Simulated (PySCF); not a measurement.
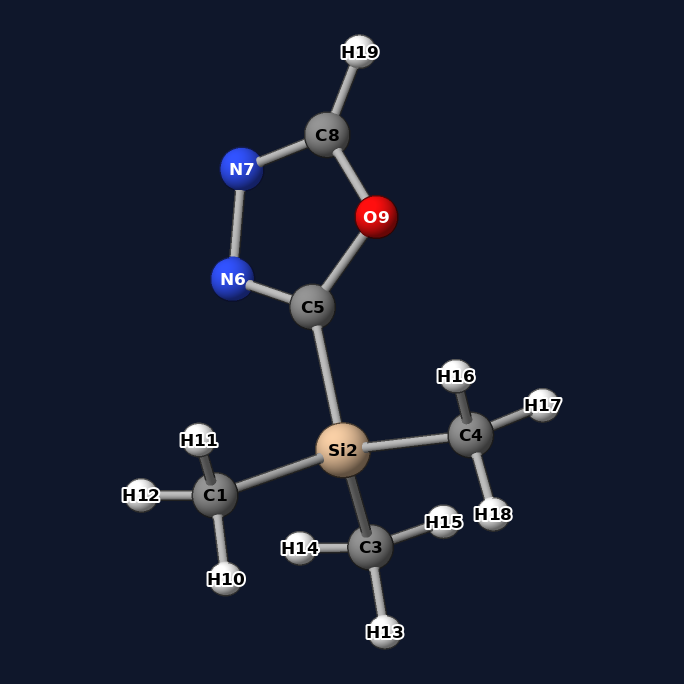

The questions are on isotropic NMR shieldings of the N atoms. The geometry was computed by an optimisation with GFN2-xTB. No frequency run is at hand to confirm it as a minimum. Method: GIAO PBE0/pcSseg-1 NMR shielding, non-relativistic, gas phase (PySCF 2.14.0).

List the isotropic NMR shieldings of the N atoms.

| atom | σ (ppm) |
| --- | --- |
| N6 | −102.0 |
| N7 | −87.4 |

The geometry is semi-empirical. Around Si such bond lengths and angles can be off by a tenth of an ångström or more and by several degrees, and values that hang on the shape move with them.

The PBE0/pcSseg-1 NMR shielding run behind this (19 atoms in its input) took 96 s of wall time on one thread (processor not recorded).
